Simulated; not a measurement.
CuMo4S8 (slab)

Input file:

```
crystal:
  lattice:
    - [6.2696391586, 0.0, 0.0]
    - [-3.1348195793, 5.4296667839, 0.0]
    - [0.0, 0.0, 20.3189727329]
  atoms:
    - { symbol: Mo, position: [0.0, 0.0, 0.2760713566] }
    - { symbol: Mo, position: [0.0, 0.5, 0.2760713566] }
    - { symbol: Mo, position: [0.5, 0.0, 0.2760713566] }
    - { symbol: Mo, position: [0.5, 0.5, 0.2760713566] }
    - { symbol: S, position: [0.1666666667, 0.3333333333, 0.3552823673] }
    - { symbol: S, position: [0.1666666667, 0.8333333333, 0.3552823673] }
    - { symbol: S, position: [0.6666666667, 0.3333333333, 0.3552823673] }
    - { symbol: S, position: [0.6666666667, 0.8333333333, 0.3552823673] }
    - { symbol: S, position: [0.3333333333, 0.1666666667, 0.1968603459] }
    - { symbol: S, position: [0.3333333333, 0.6666666667, 0.1968603459] }
    - { symbol: S, position: [0.8333333333, 0.1666666667, 0.1968603459] }
    - { symbol: S, position: [0.8333333333, 0.6666666667, 0.1968603459] }
    - { symbol: Cu, position: [0.1666666667, 0.4166666667, 0.4635555575], spin: 1.0 }
basis:
  ecutwfc: 420
kpoints:
  mp_grid: { grid: [6, 6, 1] }
hamiltonian:
  xc: pbe
  pseudopotentials: { kind: paw, paw: { folder: soft_1 } }
  dispersion: d3bj
scf:
  occupations: { method: gaussian, width: 0.1 }
output:
  forces: true
  eigenvalues: true
  populations: true
  write_density: true
  write_potential: true
  elf: true
  volumetric_format: npy
magnetization:
  spin_polarized: true
efield:
  axis: 3
  dipole_correction: true
  ramp_width: 0.04
```

Run with:

```sh
dft run input.yaml --threads 2 --pin off --max-ram 6144MiB --backend cpu --events-out ev --progress --plain --runs-dir out
```

A point of a scan over the structure, not its minimum; not relaxed (largest force 1.0 eV/Å); PAW files of the earlier set (soft_1); the program warned that a starting moment wasn't kept; spin-polarised, but the moments vanished.

These are results of DFT PBE+D3(BJ), scalar-relativistic, plane waves, PAW, not measurements.

Question: Predict the valence pseudo-density and electron localisation function between the atoms.

Answer: Mo–S (2.42 Å): ρ is about 0.55 e/Å³ halfway; the ELF peaks at about 0.85 in the valence shell of S, 0.8 Å from its nucleus, and is about 0.35 at the midpoint.

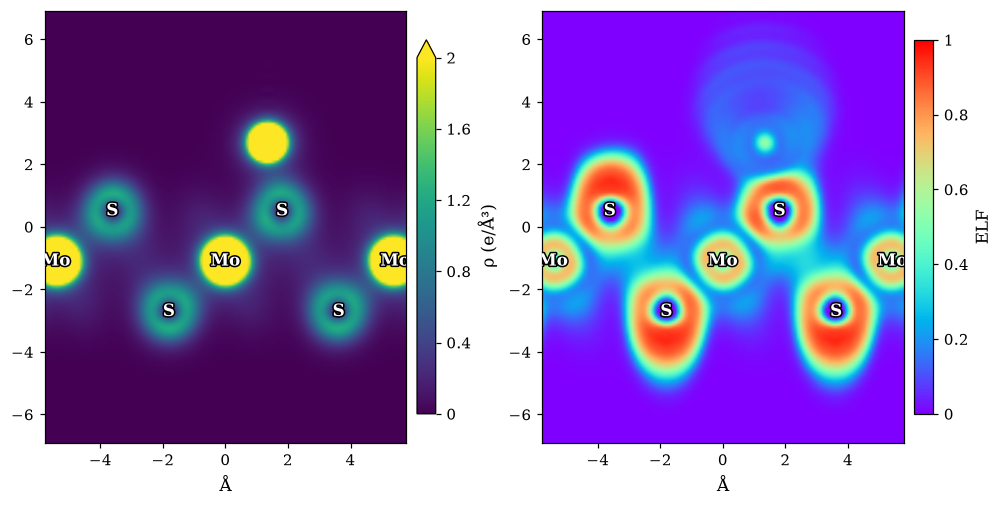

Computed valence pseudo-density and electron localisation function on the (110) plane of the calculation cell, a cut from vacuum to vacuum, in this order. Atoms just off the plane (Cu, 0.3 Å away) can leave unmarked features too.

The density is the valence pseudo-density of a PAW calculation; it isn't the true density close to the nuclei.

Run time: a run of the PBE+D3(BJ) single point behind this (13 atoms in its input) took 11 min of wall time on 2 threads of Arm Neoverse N1, with a peak memory of 2 GiB. The host was shared, so the time is rough. The program was a development build.
